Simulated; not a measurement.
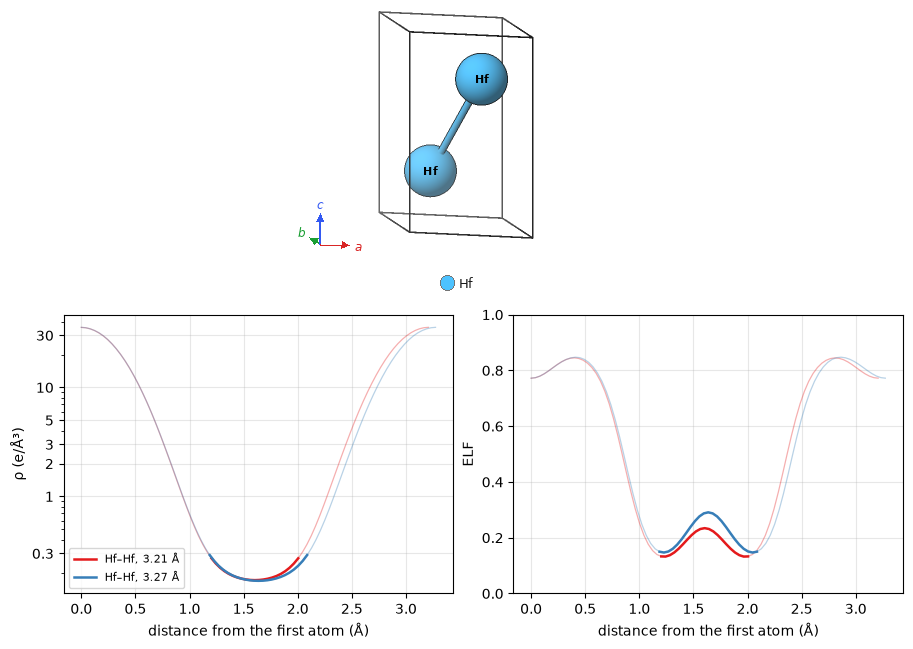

Figure 1: Hf. Valence charge density (pseudo) and ELF along straight lines between neighbouring atoms. Thin, pale parts lie inside the atomic spheres. The structure is drawn too.

Space group P6₃/mmc; set up as Hf, beta-Sn type; a generated structure, not necessarily the stable one; changed on purpose from its base cell (volume × 1.04); computed pressure about −4 GPa in this cell.

Computed with DFT, BLYP, plane waves (420 eV) with PAW, scalar-relativistic.

Core electrons are frozen (PAW), and the valence fields are smoothed inside the atomic spheres.

The calculation's input:

```
crystal:
  lattice:
    - [-1.8070227782, 2.2027888005, 1.6126155876]
    - [2.2027888005, -1.8070227782, 1.6126155876]
    - [3.61072039, 3.61072039, -0.8877693929]
  atoms:
    - { symbol: Hf, position: [0.0416002712, 0.9583997288, 1.0] }
    - { symbol: Hf, position: [0.7083997288, 0.2916002712, 0.5] }
hamiltonian:
  xc: blyp
  pseudopotentials:
    kind: paw
    paw:
      Hf: "pseudopotentials/Hf.paw"
basis:
  ecutwfc: 420
  fft_grid_basis: typed
kpoints:
  mp_grid: { grid: [13, 13, 7], shift: [0, 0, 0] }
magnetization:
  spin_polarized: false
scf:
  occupations: { method: fermi_dirac, width: 0.1 }
  lower_state_search: "off"
output:
  stress: true
  write_density: true
  write_potential: true
  elf: true
  volumetric_format: npy
```

Below, planes, directions and counts refer to the conventional cell (a = 3.27 Å, b = 3.27 Å, c = 5.18 Å, α = 90.01°, β = 90.01°, γ = 120.01°).

Q: Compare the contacts.

A: Hf–Hf (3.21 Å): ρ at the midpoint is about 0.17 e/Å³; the ELF is about 0.25 at the midpoint (no localised pair shows between them).
Hf–Hf (3.27 Å): ρ at the midpoint is about 0.17 e/Å³; the ELF is about 0.30 at the midpoint; no shared electron pair shows on this line.

Time and hardware: the BLYP equation of state behind this (2 atoms in its input) took 13 s (wall time) on 2 threads (processor not recorded). The program was a development build.
